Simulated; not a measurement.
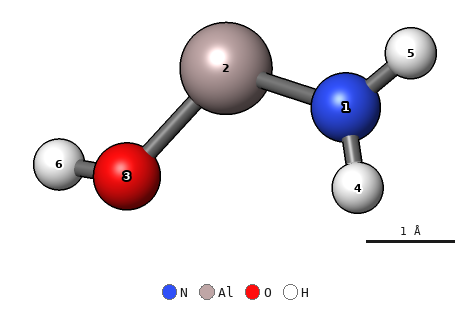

Figure 1. The input geometry (ball-and-stick view, seen at a tilt; atoms are numbered from 1 in the order of the input). Sticks mark near contacts.

## Single-point calculation of AlNH₃O

The run: single-point calculation of AlNH₃O, multiplicity 2, SMILES [NH2][Al][OH]. Method and program: B3LYP/6-31G*, UKS.

The geometry comes from this level: PBE0-D4/def2-TZVP.

Input
```yaml
crystal:
  periodic: [false, false, false]
  atoms:
    - {symbol: "N", position_ang: [-0.923900, 0.240200, -0.760800]}
    - {symbol: Al, position_ang: [0.595200, 0.601300, 0.070700]}
    - {symbol: O, position_ang: [1.194100, -0.618500, 1.101200]}
    - {symbol: H, position_ang: [-1.434300, -0.623600, -0.657200]}
    - {symbol: H, position_ang: [-1.394700, 0.861600, -1.396800]}
    - {symbol: H, position_ang: [2.005700, -0.525100, 1.596800]}
basis:
  gaussian: {orbitals: 6-31G_st_-spherical.json}
magnetization: {spin_polarized: true, initial_magnetization: 1}
hamiltonian: {xc: {name: B3LYP}}
accuracy: high
output: {orbitals: {seedname: orbitals}}
```

Launch command:
```bash
dft run input.yaml --threads 1 --pin off --max-ram 2610MiB --events-out events.jsonl --progress --plain --runs-dir runs
```

Output
```
Functional definition: B3LYP
  name "B3LYP"
  parameter a0 = 0.2
  parameter ax = 0.72
  parameter ac = 0.81
  exchange = (1 - a0 - ax)*slater_x + ax*b88_x + a0*exact_x
  correlation = (1 - ac)*vwn_rpa_c + ac*lyp_c
1105 factors; integrals over basis functions are off by at most 3.5e-9 eV
mean field evaluation 1: about -10171.1463 eV, gradient 5.7e1 eV
mean field evaluation 2: about -10127.0959 eV, gradient 1.0e2 eV
mean field evaluation 4: about -10183.5199 eV, gradient 2.9e0 eV
mean field evaluation 8: about -10183.6674 eV, gradient 5.5e-1 eV
mean field evaluation 16: about -10183.6690 eV, gradient 5.8e-5 eV
mean field -10183.66901840 eV, -374.2429336873 hartree, gradient 7.4e-8 eV, S^2 0.751546; 0 other end points of the search recorded, 0 dependent functions left out
reference -10183.66905302 eV, -374.2429349597 hartree; 16, 15 occupied and 36, 37 virtual orbitals, 1105 factors
Total energy: -10183.66905302 eV, -374.2429349597 hartree
```

Summary

| quantity | value |
| --- | --- |
| outcome | converged |
| total energy | −374.242935 hartree |
| basis functions | 52 |
| ⟨S²⟩ | 0.752 |
| SCF solution under orbital rotations | stable |
| HOMO (either spin) | −5.25 eV |
| LUMO (either spin) | −2.42 eV |
| hardware | 1 thread of Arm Neoverse V1, 24 GiB of memory available, shared host |
| wall time | 6.3 s |
| peak memory | 0.2 GiB |
